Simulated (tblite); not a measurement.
# C3H8B2O2Si: geometry relaxation (part 1 of 2)

System: C3H8B2O2Si, SMILES CB(C#C[SiH3])B(O)O.
Method: GFN2-xTB geometry optimisation, gas phase (tblite 0.8.0).

It belongs to a series of runs on one base structure; here: H on B replaced by B(OH)2.

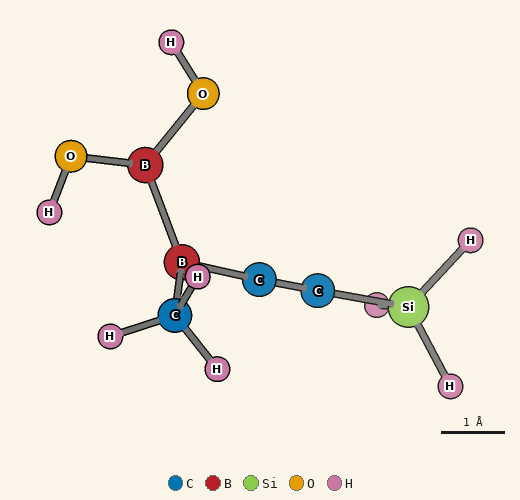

**Figure 1.** The starting structure (ball-and-stick view, seen at a tilt).

Input file
```
{"job": {"kind": "relax", "xc": "GFN2-xTB", "basis": "xTB"}, "charge": 0, "multiplicity": 1}
C     -1.242200    -1.835800     0.120900
B     -0.719300    -0.380100    -0.329600
C      0.777400    -0.028500    -0.008000
C      1.912400     0.281400     0.224400
Si     3.628700     0.740000     0.627500
B     -1.883700     0.819900    -0.226400
O     -3.242700     0.394300    -0.590900
O     -1.759500     1.887000     0.792900
H     -1.809000    -1.742300     1.088800
H     -1.862700    -2.284300    -0.670500
H     -0.351800    -2.459900     0.323500
H      3.677500     1.613000     1.819400
H      4.132300     1.468200    -0.556600
H      4.456300    -0.444500     0.929600
H     -3.198700    -0.509600    -0.997300
H     -2.522800     2.489900     0.708500
```

The first line tells a small driver script what to run in tblite; the rest is the geometry in Å.

Launched with:
```bash
OMP_NUM_THREADS=1 python <driver script> task.json out
```

What the program printed
```
step      E/eV     max force
  0    -619.99906    3.389
  1    -620.35945    4.325
  2    -620.58966    2.593
  3    -620.72624    0.896
  4    -620.79400    0.616
  5    -620.83181    0.586
  6    -620.85576    0.479
  7    -620.87869    0.285
  8    -620.89537    0.301
  9    -620.90855    0.317
 10    -620.91960    0.319
 11    -620.93219    0.305
 12    -620.94393    0.260
 13    -620.95276    0.240
 14    -620.95836    0.173
 15    -620.96326    0.197
 16    -620.96939    0.239
 17    -620.97602    0.285
 18    -620.98146    0.216
 19    -620.98564    0.139
 20    -620.98926    0.159
 21    -620.99241    0.159
 22    -620.99510    0.127
 23    -620.99736    0.120
 24    -620.99964    0.127
 25    -621.00236    0.182
 26    -621.00511    0.191
 27    -621.00723    0.107
 28    -621.00886    0.118
 29    -621.01046    0.117
 30    -621.01228    0.182
 31    -621.01402    0.160
 32    -621.01526    0.097
 33    -621.01624    0.078
 34    -621.01735    0.115
 35    -621.01898    0.172
 36    -621.02053    0.154
 37    -621.02161    0.081
 38    -621.02221    0.053
 39    -621.02264    0.059
 40    -621.02304    0.066
 41    -621.02343    0.059
 42    -621.02382    0.053
 43    -621.02424    0.054
 44    -621.02470    0.055
 45    -621.02517    0.058
 46    -621.02562    0.058
 47    -621.02605    0.052
 48    -621.02650    0.058
 49    -621.02701    0.061
 50    -621.02765    0.086
 51    -621.02834    0.075
 52    -621.02882    0.050
 53    -621.02910    0.039
 54    -621.02930    0.034
 55    -621.02949    0.049
 56    -621.02972    0.041
 57    -621.02997    0.039
 58    -621.03015    0.037
 59    -621.03027    0.027
 60    -621.03039    0.031
 61    -621.03052    0.030
 62    -621.03063    0.027
 63    -621.03073    0.024
 64    -621.03084    0.027
 65    -621.03102    0.034
 66    -621.03136    0.050
 67    -621.03189    0.062
 68    -621.03249    0.059
 69    -621.03298    0.063
 70    -621.03341    0.061
 71    -621.03379    0.054
 72    -621.03415    0.051
 73    -621.03451    0.054
 74    -621.03492    0.059
 75    -621.03546    0.061
 76    -621.03609    0.057
 77    -621.03669    0.103
 78    -621.03709    0.061
 79    -621.03752    0.058
 80    -621.03810    0.063
 81    -621.03865    0.064
 82    -621.03946    0.068
 83    -621.03992    0.043
 84    -621.04025    0.037
 85    -621.04058    0.047
 86    -621.04103    0.067
 87    -621.04175    0.081
 88    -621.04244    0.157
 89    -621.04420    0.090
 90    -621.04708    0.185
 91    -621.04994    0.146
 92    -621.04929    0.333
 93    -621.05353    0.216
 94    -621.05433    0.314
 95    -621.05743    0.112
 96    -621.05933    0.205
 97    -621.06204    0.168
 98    -621.06743    0.125
 99    -621.06973    0.145
100    -621.06852    0.262
101    -621.07132    0.087
102    -621.07173    0.076
103    -621.07216    0.097
104    -621.07282    0.112
105    -621.07341    0.121
106    -621.07418    0.099
107    -621.07490    0.134
108    -621.07527    0.060
109    -621.07557    0.068
110    -621.07623    0.061
111    -621.07676    0.083
112    -621.07783    0.086
113    -621.07869    0.052
114    -621.07919    0.067
115    -621.07951    0.109
116    -621.07987    0.065
117    -621.08059    0.059
118    -621.08109    0.084
119    -621.08141    0.046
120    -621.08153    0.028
121    -621.08160    0.016
122    -621.08165    0.014
123    -621.08170    0.019
124    -621.08177    0.022
125    -621.08189    0.026
126    -621.08207    0.032
127    -621.08226    0.038
128    -621.08242    0.041
129    -621.08258    0.032
130    -621.08280    0.035
131    -621.08315    0.039
132    -621.08357    0.050
133    -621.08397    0.053
134    -621.08429    0.046
135    -621.08470    0.057
136    -621.08506    0.063
137    -621.08539    0.047
138    -621.08561    0.053
139    -621.08589    0.034
140    -621.08620    0.053
141    -621.08657    0.028
142    -621.08670    0.056
143    -621.08684    0.039
144    -621.08692    0.028
145    -621.08709    0.022
146    -621.08714    0.016
147    -621.08717    0.014
148    -621.08720    0.018
149    -621.08725    0.023
150    -621.08732    0.020
151    -621.08738    0.020
152    -621.08742    0.012
153    -621.08744    0.010
154    -621.08745    0.005
```

Trajectory as extended XYZ (Å, eV, eV/Å), 14 of the 155 frames kept, from step=0 to step=154
```
16
Properties=species:S:1:pos:R:3:forces:R:3 step=0 energy=-619.99906
C    -1.2422   -1.8358    0.1209    0.7170   0.3310   0.1870
B    -0.7193   -0.3801   -0.3296    1.5360   0.6660   1.5800
C     0.7774   -0.0285   -0.0080   -3.0600  -0.9450  -1.0540
C     1.9124    0.2814    0.2244    0.9920   0.1880   0.2890
Si    3.6287    0.7400    0.6275    0.7980   0.3780   0.2310
B    -1.8837    0.8199   -0.2264   -1.9850   0.4110   1.7180
O    -3.2427    0.3943   -0.5909    2.0870  -0.0210  -0.0700
O    -1.7595    1.8870    0.7929   -0.9290  -1.4250  -2.9310
H    -1.8090   -1.7423    1.0888    0.3660  -0.1610  -1.1420
H    -1.8627   -2.2843   -0.6705    0.1450  -0.0490   0.6130
H    -0.3518   -2.4599    0.3235   -0.7320  -0.0830  -0.1440
H     3.6775    1.6130    1.8194   -0.0920  -0.0960  -0.1870
H     4.1323    1.4682   -0.5566    0.0120  -0.1260   0.1560
H     4.4563   -0.4445    0.9296   -0.1300   0.0660  -0.1290
H    -3.1987   -0.5096   -0.9973   -0.2020   1.4930   0.5220
H    -2.5228    2.4899    0.7085    0.4760  -0.6260   0.3620
16
Properties=species:S:1:pos:R:3:forces:R:3 step=12 energy=-620.94393
C    -1.1576   -1.8703    0.1552    0.0630   0.1260  -0.0140
B    -0.6898   -0.3733   -0.1178    0.2180   0.0200   0.1410
C     0.7658   -0.0250   -0.0306    0.0750  -0.0610   0.1000
C     1.9251    0.2605    0.2172   -0.1640  -0.0040  -0.0440
Si    3.6556    0.7574    0.6234   -0.0510  -0.0380  -0.0300
B    -1.9323    0.7779   -0.1162   -0.0520  -0.0570   0.0280
O    -3.1949    0.4976   -0.5916   -0.0320   0.0380  -0.0360
O    -1.7873    1.9418    0.5674   -0.0710  -0.2140  -0.0290
H    -1.7838   -1.8261    1.0517    0.0540  -0.2310  -0.1050
H    -1.7930   -2.2296   -0.6569    0.0130  -0.0510   0.1000
H    -0.3649   -2.6041    0.3143   -0.1190   0.1670  -0.0210
H     3.6385    1.6245    1.8078   -0.0010  -0.0310  -0.0510
H     4.1770    1.4636   -0.5501    0.0570   0.0170   0.0130
H     4.4422   -0.4544    0.8920    0.0040   0.0400  -0.0050
H    -3.3029   -0.3524   -1.0223    0.0300   0.2100   0.0820
H    -2.6051    2.4210    0.7126   -0.0240   0.0700  -0.1280
16
Properties=species:S:1:pos:R:3:forces:R:3 step=24 energy=-620.99964
C    -1.1396   -1.9066    0.1821   -0.0010  -0.0210  -0.0220
B    -0.7119   -0.3917    0.0144   -0.0660   0.0660  -0.0010
C     0.7431   -0.0369    0.0579    0.0320   0.0120   0.0320
C     1.9141    0.2653    0.2059    0.0680   0.0280   0.0360
Si    3.6588    0.7538    0.5845   -0.0070   0.0060  -0.0010
B    -1.9547    0.7623   -0.0453   -0.0200   0.0570  -0.0310
O    -3.1878    0.5849   -0.6268   -0.0400   0.0060  -0.0180
O    -1.8252    1.9436    0.6020   -0.0050   0.0780   0.0580
H    -1.7790   -2.0071    1.0596    0.0470  -0.0580   0.0180
H    -1.7496   -2.2317   -0.6613    0.0240  -0.0220  -0.0210
H    -0.3077   -2.5965    0.2791    0.0080  -0.0810   0.0320
H     3.6224    1.6162    1.7751    0.0010  -0.0430  -0.0690
H     4.2476    1.4786   -0.5533   -0.0910  -0.0700   0.0550
H     4.4566   -0.4509    0.8709   -0.0670   0.0590  -0.0400
H    -3.3683   -0.2473   -1.0559    0.0620  -0.0510  -0.0350
H    -2.6265    2.4729    0.5671    0.0550   0.0360   0.0060
16
Properties=species:S:1:pos:R:3:forces:R:3 step=36 energy=-621.02053
C    -1.1175   -1.9423    0.1941    0.0290   0.0240  -0.0290
B    -0.7512   -0.4012    0.0987   -0.0650   0.1340   0.0380
C     0.6992   -0.0228    0.1426   -0.0440  -0.0300   0.0000
C     1.8734    0.2790    0.2551   -0.0140  -0.0110   0.0170
Si    3.6293    0.7470    0.5710   -0.0070   0.0000   0.0060
B    -1.9777    0.7860    0.0000    0.0500  -0.0080  -0.0130
O    -3.1634    0.6221   -0.6795    0.0340  -0.0120  -0.0030
O    -1.8397    1.9790    0.6266    0.0470  -0.0440   0.0180
H    -1.7468   -2.1373    1.0615    0.0010   0.0080   0.0150
H    -1.6991   -2.2556   -0.6722   -0.0350  -0.0060  -0.0360
H    -0.2505   -2.5935    0.2557    0.0260  -0.0470   0.0300
H     3.6249    1.6150    1.7508    0.0400   0.0150   0.0160
H     4.1730    1.4496   -0.5936   -0.0210   0.0080  -0.0290
H     4.4173   -0.4646    0.8275   -0.0070  -0.0030   0.0000
H    -3.2908   -0.2225   -1.1053   -0.0180   0.0040  -0.0160
H    -2.5879    2.5711    0.5229   -0.0160  -0.0340  -0.0150
16
Properties=species:S:1:pos:R:3:forces:R:3 step=47 energy=-621.02605
C    -1.1087   -1.9533    0.1964   -0.0070   0.0130  -0.0080
B    -0.7702   -0.4043    0.1371    0.0290  -0.0080   0.0370
C     0.6749   -0.0183    0.2033   -0.0010  -0.0150  -0.0100
C     1.8495    0.2819    0.3086    0.0040   0.0220   0.0310
Si    3.6126    0.7508    0.5682    0.0120  -0.0010   0.0000
B    -1.9748    0.7838    0.0113    0.0050   0.0260  -0.0090
O    -3.1331    0.6497   -0.7179   -0.0150  -0.0260  -0.0090
O    -1.8390    1.9716    0.6461    0.0240  -0.0040   0.0130
H    -1.7359   -2.1751    1.0597   -0.0130  -0.0020  -0.0150
H    -1.6834   -2.2530   -0.6810   -0.0040  -0.0300   0.0200
H    -0.2301   -2.5920    0.2528   -0.0250  -0.0060  -0.0060
H     3.6815    1.6255    1.7411    0.0120   0.0190   0.0020
H     4.0975    1.4369   -0.6321    0.0050   0.0080  -0.0120
H     4.3908   -0.4695    0.8052    0.0310  -0.0150  -0.0060
H    -3.2650   -0.1956   -1.1402   -0.0260  -0.0060  -0.0450
H    -2.5740    2.5699    0.4977   -0.0300   0.0270   0.0190
16
Properties=species:S:1:pos:R:3:forces:R:3 step=59 energy=-621.03027
C    -1.1190   -1.9595    0.1949   -0.0010   0.0070   0.0190
B    -0.7678   -0.4122    0.1493   -0.0130   0.0100   0.0050
C     0.6756   -0.0241    0.2557    0.0050   0.0010   0.0080
C     1.8437    0.2965    0.3787    0.0050  -0.0120  -0.0070
Si    3.6193    0.7576    0.5712    0.0050   0.0010  -0.0060
B    -1.9739    0.7787   -0.0005    0.0030   0.0050  -0.0090
O    -3.1221    0.6558   -0.7485    0.0060   0.0020  -0.0040
O    -1.8483    1.9560    0.6565   -0.0200   0.0060   0.0150
H    -1.7517   -2.1748    1.0561   -0.0170   0.0070  -0.0030
H    -1.6947   -2.2602   -0.6815    0.0160  -0.0010   0.0170
H    -0.2475   -2.6067    0.2613   -0.0100  -0.0060  -0.0240
H     3.7599    1.6493    1.7254   -0.0130  -0.0010   0.0000
H     4.0489    1.4297   -0.6591    0.0030   0.0020  -0.0050
H     4.4087   -0.4626    0.7793    0.0010   0.0030  -0.0010
H    -3.2555   -0.1733   -1.2020    0.0170  -0.0030  -0.0060
H    -2.5833    2.5588    0.5191    0.0100  -0.0200   0.0000
16
Properties=species:S:1:pos:R:3:forces:R:3 step=71 energy=-621.03379
C    -1.1418   -1.9526    0.2128    0.0150   0.0070   0.0200
B    -0.7635   -0.4121    0.1909    0.0000   0.0240   0.0030
C     0.6820   -0.0366    0.3187   -0.0030  -0.0300  -0.0450
C     1.8582    0.2658    0.4055   -0.0230   0.0150  -0.0130
Si    3.6296    0.7605    0.5467   -0.0270  -0.0110   0.0240
B    -1.9625    0.7788    0.0075   -0.0310  -0.0040   0.0010
O    -3.0638    0.6634   -0.8117    0.0370   0.0060   0.0110
O    -1.8933    1.9323    0.7130   -0.0200  -0.0060  -0.0030
H    -1.7876   -2.1660    1.0641   -0.0170   0.0000   0.0130
H    -1.7152   -2.2287   -0.6723   -0.0010  -0.0120  -0.0030
H    -0.2852   -2.6185    0.2764    0.0130  -0.0180  -0.0080
H     3.7536    1.6618    1.6960    0.0260  -0.0020  -0.0120
H     4.0219    1.4310   -0.6971   -0.0010   0.0020   0.0070
H     4.4433   -0.4446    0.7466    0.0130   0.0090   0.0030
H    -3.1556   -0.1550   -1.2951    0.0190   0.0250   0.0050
H    -2.6279    2.5295    0.5540    0.0000  -0.0040  -0.0030
```

Run time: the GFN2-xTB geometry optimisation behind this (16 atoms in its input) needed 3.3 s (wall time) on one thread of Intel Xeon at 2.5 GHz, with a peak memory of 0.18 GiB. The host was shared with other jobs.
